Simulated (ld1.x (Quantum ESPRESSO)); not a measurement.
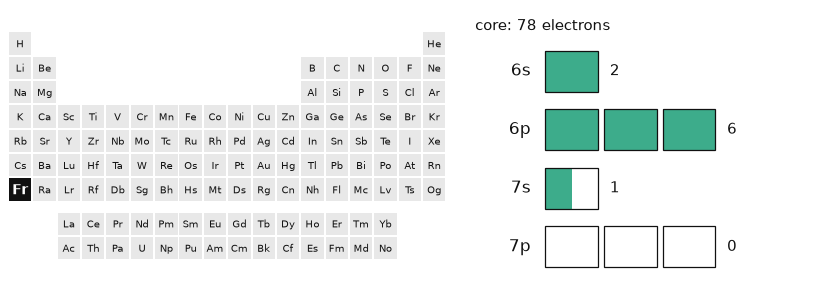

**Figure 1.** Left, the place of francium in the periodic table; right, the valence shells of the reference configuration: a box for each of the 2l + 1 orbitals, shaded by the share of the shell that is filled, with the electron count at the right.

**Run report: Fr, pseudopotential generation (part 1 of 2)**

- system: francium (Fr, Z = 87), core [Xe] 4f14 5d10, reference valence 6s2 6p6 7s1 7p0, valence charge 9.
- method: PAW potential, Wu–Cohen, scalar-relativistic, made with ld1.x (Quantum ESPRESSO) 7.5

### The input
```
 &input
   title='Fr', zed=87., rel=1, dft='WC', iswitch=3,
   config='[Rn] 5f-2 6d-2 7s1 7p0',
   nld=4, rlderiv=4.25, eminld=-4.0, emaxld=5.0, deld=0.02
 /
 &inputp
   pseudotype=3, lpaw=.true., tm=.true., lloc=-1, rcloc=3.10,
   nlcc=.false.,
   which_augfun='PSQ', rmatch_augfun_nc=.true.,
   file_pseudopw='Fr.UPF', file_wfcaegen='ae.wfc', file_wfcncgen='nc.wfc', file_beta='beta', file_chi='chi', file_wfcusgen='us.wfc'
 /
6
6S  1  0   2.00   0.00  2.70  3.50  0.0
7S  2  0   1.00   0.00  2.70  3.50  0.0
6P  2  1   6.00   0.00  3.70  3.90  0.0
7P  3  1   0.00   0.00  3.70  3.90  0.0
6D  3  2  -2.00   0.20  3.15  3.50  0.0
5F  4  3  -2.00   0.30  2.65  3.05  0.0
 &test
   configts(1)='6s2 6p6 7s1 7p0'
 /
```

### Input of the test run
```
 &input
   title='Fr', zed=87., rel=1, dft='WC', iswitch=2,
   config='[Rn] 5f-2 6d-2 7s1 7p0'
 /
 &test
   file_pseudo='Fr.UPF', nconf=6,
   configts(1)='6s2 6p6 7s1 7p0',
   configts(2)='6s2 6p6 7s0 7p0',
   configts(3)='6s2 6p6 7s0.5 7p0',
   configts(4)='6s2 6p6 7s0 7p1',
   configts(5)='6s1 6p6 7s1 7p0',
   configts(6)='6s2 6p5 7s1 7p0'
 /
```

Launched with:
```bash
ld1.x < Fr.in > Fr.out
```

### Log
```
     Program LD1 v.7.5

     !!!!!!!!!!!!!!!!!!! WARNING !!!!!!!!!!!!!!!!!!!!!!!
     Message from routine ld1_readin:
     US requires at least two energies per channel 6D
     !!!!!!!!!!!!!!!!!!!!!!!!!!!!!!!!!!!!!!!!!!!!!!!!!!!

     !!!!!!!!!!!!!!!!!!! WARNING !!!!!!!!!!!!!!!!!!!!!!!
     Message from routine ld1_readin:
     US requires at least two energies per channel 5F
     !!!!!!!!!!!!!!!!!!!!!!!!!!!!!!!!!!!!!!!!!!!!!!!!!!!
     --------------------------- All-electron run ----------------------------

     Fr
     scalar relativistic calculation

     atomic number is 87.00
     dft =WC   lsd =0 sic =0 latt =0  beta=0.20 tr2=1.0E-14
     Exchange-correlation= WC
                           (   1   4  11   4   0   0   0)
     mesh =1287 r(mesh) = 100.39294 a.u. xmin = -7.00 dx = 0.01250
     1 Ry =  13.60569312 eV, c = 137.03599908

     n l     nl                  e(Ry)          e(Ha)          e(eV)
     1 0     1S 1( 2.00)     -7453.6697     -3726.8348   -101412.3422
     2 0     2S 1( 2.00)     -1363.5253      -681.7627    -18551.7071
     2 1     2P 1( 6.00)     -1152.1728      -576.0864    -15676.1098
     3 0     3S 1( 2.00)      -336.3306      -168.1653     -4576.0111
     3 1     3P 1( 6.00)      -276.7943      -138.3972     -3765.9786
     4 0     4S 1( 2.00)       -81.3585       -40.6792     -1106.9383
     4 1     4P 1( 6.00)       -61.8802       -30.9401      -841.9223
     3 2     3D 1(10.00)      -220.7812      -110.3906     -3003.8817
     5 0     5S 1( 2.00)       -16.3027        -8.1514      -221.8102
     5 1     5P 1( 6.00)       -10.5490        -5.2745      -143.5264
     4 2     4D 1(10.00)       -40.8161       -20.4081      -555.3317
     6 0     6S 1( 2.00)        -2.0972        -1.0486       -28.5339
     5 2     5D 1(10.00)        -4.2340        -2.1170       -57.6065
     4 3     4F 1(14.00)       -17.9502        -8.9751      -244.2245
     6 1     6P 1( 6.00)        -0.9005        -0.4503       -12.2520
     7 0     7S 1( 1.00)        -0.1548        -0.0774        -2.1062
     7 1     7P 1( 0.00)        -0.0401        -0.0200        -0.5451

     final scf error:  8.8E-16 reached in  30 iterations

     Etot =  -48514.238120 Ry,  -24257.119060 Ha, -660069.835958 eV

     Ekin =   55901.843606 Ry,   27950.921803 Ha,  760583.329111 eV
     Encl = -121914.161271 Ry,  -60957.080636 Ha,-1658726.665605 eV
     Eh   =   18350.858362 Ry,    9175.429181 Ha,  249676.147413 eV
     Exc  =    -852.778816 Ry,    -426.389408 Ha,  -11602.646877 eV

     normalization and overlap integrals

     s(1S/1S) =  1.000000  <r> =   0.0148  <r2> =    0.0003  r(max) =   0.0090
     s(2S/2S) =  1.000000  <r> =   0.0622  <r2> =    0.0046  r(max) =   0.0528
     s(2P/2P) =  1.000000  <r> =   0.0572  <r2> =    0.0040  r(max) =   0.0443
     s(3S/3S) =  1.000000  <r> =   0.1604  <r2> =    0.0295  r(max) =   0.1491
     s(3P/3P) =  1.000000  <r> =   0.1635  <r2> =    0.0310  r(max) =   0.1491
     s(4S/4S) =  1.000000  <r> =   0.3501  <r2> =    0.1383  r(max) =   0.3317
     s(4P/4P) =  1.000000  <r> =   0.3751  <r2> =    0.1598  r(max) =   0.3531
     s(3D/3D) =  1.000000  <r> =   0.1484  <r2> =    0.0258  r(max) =   0.1220
     s(5S/5S) =  1.000000  <r> =   0.7495  <r2> =    0.6281  r(max) =   0.7023
     s(5P/5P) =  1.000000  <r> =   0.8474  <r2> =    0.8069  r(max) =   0.7859
     s(4D/4D) =  1.000000  <r> =   0.3914  <r2> =    0.1765  r(max) =   0.3576
     s(6S/6S) =  1.000000  <r> =   1.7609  <r2> =    3.4784  r(max) =   1.5826
     s(5D/5D) =  1.000000  <r> =   1.0345  <r2> =    1.2223  r(max) =   0.9018
     s(4F/4F) =  1.000000  <r> =   0.3972  <r2> =    0.1864  r(max) =   0.3156
     s(6P/6P) =  1.000000  <r> =   2.2566  <r2> =    5.7831  r(max) =   1.9330
     s(7S/7S) =  1.000000  <r> =   5.5022  <r2> =   34.6090  r(max) =   4.5795
     s(7P/7P) =  1.000000  <r> =   8.7284  <r2> =   87.8748  r(max) =   6.9178

     ------------------------ End of All-electron run ------------------------

     --------------------- Generating PAW atomic setup --------------------

      Generating local potential from pseudized AE potential:
      Matching radius rcloc =   3.1000

      Local pseudo, rcloc= 3.108 Estimated cut-off energy=     2.61 Ry

      Computing core charge for PAW:

       r > 1.40 : true rho core
       r < 1.40 : rho core = a sin(br)/r    a=  10.81  b=   1.93

      Integrated core pseudo-charge :  10.12
      Wfc-us  6S rcutus= 3.522  Estimated cut-off energy=     4.71 Ry
      Wfc-us  7S rcutus= 3.522  Estimated cut-off energy=     9.57 Ry
      Wfc-us  6P rcutus= 3.893  Estimated cut-off energy=     5.72 Ry
      Wfc-us  7P rcutus= 3.893  Estimated cut-off energy=    10.66 Ry
      Wfc-us  6D rcutus= 3.522  Estimated cut-off energy=     9.27 Ry
      Wfc-us  5F rcutus= 3.032  Estimated cut-off energy=    16.09 Ry

     Required augmentation: PSQ   radius:    3.900000

     Q pseudized with Bessel functions
     Expected ecutrho=      74.3395 due to l1=  3   l2=  3

     Estimated PAW energy = -882.440011 Ryd

     The PAW screened D coefficients
    -0.08420     1.18370     0.00000     0.00000     0.00000     0.00000
     1.18370     0.90885     0.00000     0.00000     0.00000     0.00000
     0.00000     0.00000    -0.27020     0.21030     0.00000     0.00000
     0.00000     0.00000     0.21030     0.07496     0.00000     0.00000
     0.00000     0.00000     0.00000     0.00000     0.03576     0.00000
     0.00000     0.00000     0.00000     0.00000     0.00000    -0.08588

     The PAW descreened D coefficients (US)
     0.92741    -0.02551     0.00000     0.00000     0.00000     0.00000
    -0.02551    -0.79847     0.00000     0.00000     0.00000     0.00000
     0.00000     0.00000     1.18304    -0.31830     0.00000     0.00000
     0.00000     0.00000    -0.31830    -0.45816     0.00000     0.00000
     0.00000     0.00000     0.00000     0.00000     0.08532     0.00000
     0.00000     0.00000     0.00000     0.00000     0.00000     0.26212

     ------------------- End of pseudopotential generation -------------------

     --------------------------- All-electron run ----------------------------

     Fr
     scalar relativistic calculation

     atomic number is 87.00
     dft = SLA  PW   WCX  PBC   lsd =0 sic =0 latt =0  beta=0.20 tr2=1.0E-14
     Exchange-correlation=  SLA  PW   WCX  PBC
                           (   1   4  11   4   0   0   0)
     mesh =1287 r(mesh) = 100.39294 a.u. xmin = -7.00 dx = 0.01250
     1 Ry =  13.60569312 eV, c = 137.03599908

     n l     nl                  e(Ry)          e(Ha)          e(eV)
     1 0     1S 1( 2.00)     -7453.6697     -3726.8348   -101412.3422
     2 0     2S 1( 2.00)     -1363.5253      -681.7627    -18551.7071
     2 1     2P 1( 6.00)     -1152.1728      -576.0864    -15676.1098
     3 0     3S 1( 2.00)      -336.3306      -168.1653     -4576.0111
     3 1     3P 1( 6.00)      -276.7943      -138.3972     -3765.9786
     4 0     4S 1( 2.00)       -81.3585       -40.6792     -1106.9383
     4 1     4P 1( 6.00)       -61.8802       -30.9401      -841.9223
     3 2     3D 1(10.00)      -220.7812      -110.3906     -3003.8817
     5 0     5S 1( 2.00)       -16.3027        -8.1514      -221.8102
     5 1     5P 1( 6.00)       -10.5490        -5.2745      -143.5264
     4 2     4D 1(10.00)       -40.8161       -20.4081      -555.3317
     6 0     6S 1( 2.00)        -2.0972        -1.0486       -28.5339
     5 2     5D 1(10.00)        -4.2340        -2.1170       -57.6065
     4 3     4F 1(14.00)       -17.9502        -8.9751      -244.2245
     6 1     6P 1( 6.00)        -0.9005        -0.4503       -12.2520
     7 0     7S 1( 1.00)        -0.1548        -0.0774        -2.1062
     7 1     7P 1( 0.00)        -0.0401        -0.0200        -0.5451

     final scf error:  8.8E-16 reached in  30 iterations

     Etot =  -48514.238120 Ry,  -24257.119060 Ha, -660069.835958 eV

     Ekin =   55901.843606 Ry,   27950.921803 Ha,  760583.329111 eV
     Encl = -121914.161271 Ry,  -60957.080636 Ha,-1658726.665605 eV
     Eh   =   18350.858362 Ry,    9175.429181 Ha,  249676.147413 eV
     Exc  =    -852.778816 Ry,    -426.389408 Ha,  -11602.646877 eV

     normalization and overlap integrals

     s(1S/1S) =  1.000000  <r> =   0.0148  <r2> =    0.0003  r(max) =   0.0090
     s(2S/2S) =  1.000000  <r> =   0.0622  <r2> =    0.0046  r(max) =   0.0528
     s(2P/2P) =  1.000000  <r> =   0.0572  <r2> =    0.0040  r(max) =   0.0443
     s(3S/3S) =  1.000000  <r> =   0.1604  <r2> =    0.0295  r(max) =   0.1491
     s(3P/3P) =  1.000000  <r> =   0.1635  <r2> =    0.0310  r(max) =   0.1491
     s(4S/4S) =  1.000000  <r> =   0.3501  <r2> =    0.1383  r(max) =   0.3317
     s(4P/4P) =  1.000000  <r> =   0.3751  <r2> =    0.1598  r(max) =   0.3531
     s(3D/3D) =  1.000000  <r> =   0.1484  <r2> =    0.0258  r(max) =   0.1220
     s(5S/5S) =  1.000000  <r> =   0.7495  <r2> =    0.6281  r(max) =   0.7023
     s(5P/5P) =  1.000000  <r> =   0.8474  <r2> =    0.8069  r(max) =   0.7859
     s(4D/4D) =  1.000000  <r> =   0.3914  <r2> =    0.1765  r(max) =   0.3576
     s(6S/6S) =  1.000000  <r> =   1.7609  <r2> =    3.4784  r(max) =   1.5826
     s(5D/5D) =  1.000000  <r> =   1.0345  <r2> =    1.2223  r(max) =   0.9018
     s(4F/4F) =  1.000000  <r> =   0.3972  <r2> =    0.1864  r(max) =   0.3156
     s(6P/6P) =  1.000000  <r> =   2.2566  <r2> =    5.7831  r(max) =   1.9330
     s(7S/7S) =  1.000000  <r> =   5.5022  <r2> =   34.6090  r(max) =   4.5795
     s(7P/7P) =  1.000000  <r> =   8.7284  <r2> =   87.8748  r(max) =   6.9178

     ------------------------ End of All-electron run ------------------------

     Computing logarithmic derivative in   4.27533
     Computing logarithmic derivative in   4.27533
     Computing the partial wave expansion
     R is outside the sphere for l=    0 j= 0.00
     R is outside the sphere for l=    0 j= 0.00
     R is outside the sphere for l=    1 j= 0.00
     R is outside the sphere for l=    1 j= 0.00
     R is outside the sphere for l=    2 j= 0.00
     R is outside the sphere for l=    3 j= 0.00

     ---------------------- Testing the pseudopotential ----------------------

     Fr
     scalar relativistic calculation

     atomic number is 87.00   valence charge is  9.00
     dft = SLA  PW   WCX  PBC   lsd =0 sic =0 latt =0  beta=0.20 tr2=1.0E-14
     mesh =1287 r(mesh) = 100.39294 xmin = -7.00 dx = 0.01250

     n l     nl             e AE (Ry)        e PS (Ry)    De AE-PS (Ry)
     1 0     6S   1( 2.00)       -2.09720       -2.09719       -0.00001
     2 1     6P   1( 6.00)       -0.90050       -0.90050       -0.00001
     2 0     7S   1( 1.00)       -0.15480       -0.15480       -0.00000
     3 1     7P   1( 0.00)       -0.04006       -0.04006       -0.00000

     eps = 7.9E-15  iter =  6

     Etot =  -48514.238120 Ry,  -24257.119060 Ha, -660069.835958 eV
     Etotps =  -882.440009 Ry,    -441.220005 Ha,  -12006.207963 eV

     Ekin =      86.037370 Ry,      43.018685 Ha,    1170.598051 eV
     Encl =    -146.251079 Ry,     -73.125539 Ha,   -1989.847295 eV
     Ehrt =      30.552542 Ry,      15.276271 Ha,     415.688516 eV
     Ecxc =    -852.778843 Ry,    -426.389421 Ha,  -11602.647235 eV

     ---------------------- End of pseudopotential test ----------------------
```

### Output of the test run (extracts)
```
     ---------------------- Testing the pseudopotential ----------------------

     Fr
     scalar relativistic calculation

     atomic number is 87.00   valence charge is  9.00
     dft =SLA  PW   WCX  PBC   lsd =0 sic =0 latt =0  beta=0.20 tr2=1.0E-14
     mesh =1287 r(mesh) = 100.39294 xmin = -7.00 dx = 0.01250

     n l     nl             e AE (Ry)        e PS (Ry)    De AE-PS (Ry)
     1 0     6S   1( 2.00)       -2.09720       -2.09719       -0.00001
     2 1     6P   1( 6.00)       -0.90050       -0.90050       -0.00001
     2 0     7S   1( 1.00)       -0.15480       -0.15480       -0.00000
     3 1     7P   1( 0.00)       -0.04006       -0.04006       -0.00000

     eps = 7.9E-15  iter =  6

     Etot =  -48514.238120 Ry,  -24257.119060 Ha, -660069.835958 eV
     Etotps =  -882.440009 Ry,    -441.220005 Ha,  -12006.207963 eV

     Ekin =      86.037370 Ry,      43.018685 Ha,    1170.598051 eV
     Encl =    -146.251079 Ry,     -73.125539 Ha,   -1989.847295 eV
     Ehrt =      30.552542 Ry,      15.276271 Ha,     415.688516 eV
     Ecxc =    -852.778843 Ry,    -426.389421 Ha,  -11602.647235 eV

     ---------------------- End of pseudopotential test ----------------------

     ---------------------- Testing the pseudopotential ----------------------

     Fr
     scalar relativistic calculation

     atomic number is 87.00   valence charge is  9.00
     dft =SLA  PW   WCX  PBC   lsd =0 sic =0 latt =0  beta=0.20 tr2=1.0E-14
     mesh =1287 r(mesh) = 100.39294 xmin = -7.00 dx = 0.01250

     n l     nl             e AE (Ry)        e PS (Ry)    De AE-PS (Ry)
     1 0     6S   1( 2.00)       -2.48515       -2.48417       -0.00098
     2 1     6P   1( 6.00)       -1.28259       -1.28204       -0.00055
     2 0     7S   1( 0.00)       -0.42933       -0.42931       -0.00003
     3 1     7P   1( 0.00)       -0.24100       -0.24192        0.00092

     eps = 3.7E-15  iter = 33

     Etot =  -48513.950661 Ry,  -24256.975330 Ha, -660065.924876 eV
     Etotps =  -882.152552 Ry,    -441.076276 Ha,  -12002.296917 eV
     dEtot_ae =       0.287459 Ry
     dEtot_ps =       0.287457 Ry,   Delta E=       0.000003 Ry

     Ekin =      85.778618 Ry,      42.889309 Ha,    1167.077553 eV
     Encl =    -142.642325 Ry,     -71.321163 Ha,   -1940.747703 eV
     Ehrt =      27.295040 Ry,      13.647520 Ha,     371.367934 eV
     Ecxc =    -852.583885 Ry,    -426.291942 Ha,  -11599.994701 eV

     ---------------------- End of pseudopotential test ----------------------
```

(Continued in part 2.) Outcome of the run: generated, but the overlap operator is not positive, so unusable.

The run behind this took 2.7 s on one thread (processor not recorded).
